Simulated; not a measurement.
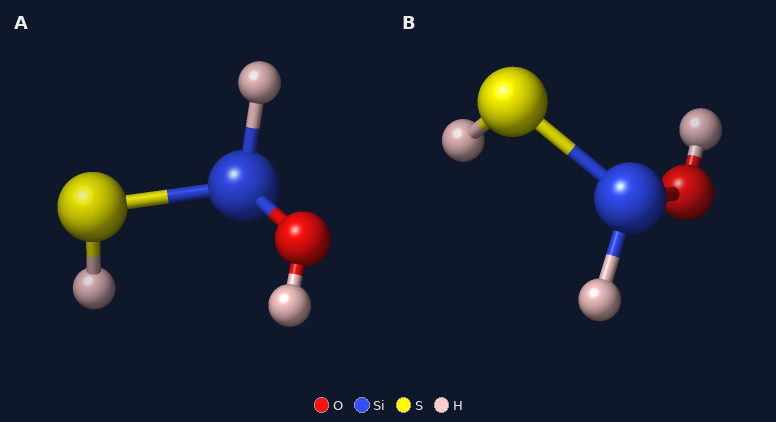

2 stationary structures of one formula. The species is neutral and a spin doublet. Geometries: PBE0-D4/def2-TZVP. Electronic energies: UHF-CCSD(T) (frozen core)/def2-TZVPP, without zero-point energy. No frequency run is at hand to confirm each as a minimum.

**Which structure is the most stable?**

A is lowest (C1); B lies 0.7 kcal/mol above it (C1).

Of two timed runs behind this (CCSD(T)/def2-TZVPP; inputs of 6 atoms), the shorter needed 76 s of wall time and the longer 80 s, on 2 threads of Arm Neoverse V1. The hosts were shared, and the program was a development build.
